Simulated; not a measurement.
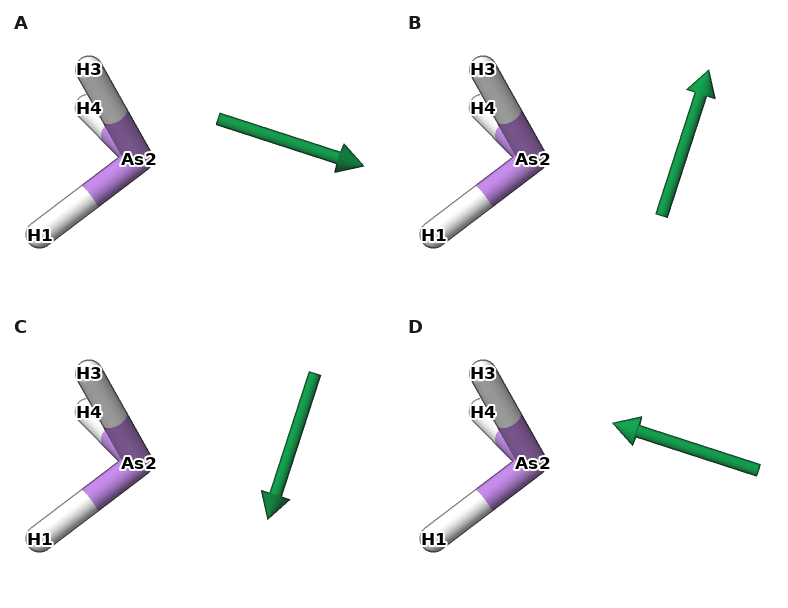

The same molecule four times, each with an arrow. The geometry was computed by an optimisation with PBE0-D4/def2-TZVP. Properties computed with RKS PBE0-D4/def2-TZVP.

**Which arrow points along the dipole moment, from the negative to the positive end?**

D. The dipole moment is 0.34 D; it points from the side of As2 to the side of H1, H3, H4 (the outermost atoms at the two ends).

The PBE0-D4/def2-TZVP vibrational analysis behind this (4 atoms in its input) took 6 s of wall time on 8 threads of Intel Xeon at 2.5 GHz. The host was shared, so the time is rough. The program was a development build.
